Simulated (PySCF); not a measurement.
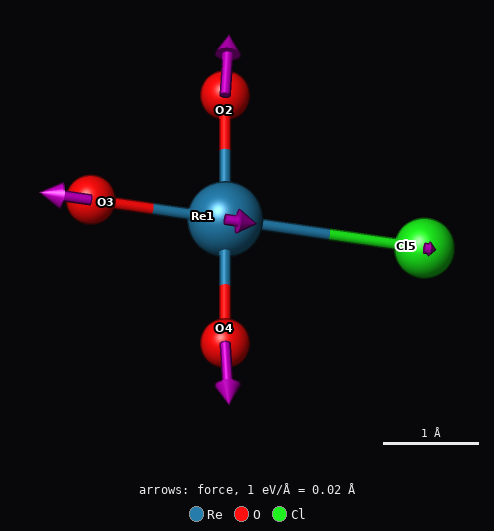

Starting geometry of ReO3Cl (charge −1, multiplicity 2) with the computed forces as purple arrows. The picture is a ball-and-stick view, seen at a tilt.

All numbers below come from PySCF, UKS r2SCAN, Re def2-SVP with ECP60, O def2-SVP, Cl def2-SVP; non-relativistic Hamiltonian with scalar-relativistic core potentials; density fitting. (symmetry kept (C2v))

Q: Is this structure relaxed? If not, where do the atoms go?

A: It isn't relaxed: the largest force vector, on O atoms, is 37.02 eV/Å. The final displacements follow the starting forces only in part (cosine between the two patterns 0.70). The largest move after the best rigid fit is that of O3, 0.42 Å. By element the largest moves are O 0.42 Å, Cl 0.21 Å, Re 0.18 Å. Near-neighbour distances that change, for instance: Re1–Cl5 2.195 → 2.582 Å, Re1–O2 1.480 → 1.764 Å, Re1–O3 1.480 → 1.728 Å. Among the angles between lasting bonds that change: O2–Re1–O4 180.0° → 155.7°, O2–Re1–O3 90.0° → 102.1°, O2–Re1–Cl5 90.0° → 77.9°. After 11 geometry steps the energy has fallen by 292.0 kcal/mol. The largest force component goes from 37 to 0.017 eV/Å.

Limits of the set-up: the basis has no diffuse functions, which an anion needs.

Cost: the PySCF run behind this (5 atoms in its input) needed 77 s on 2 threads of Arm Neoverse V2. The host was shared, so the time is rough.
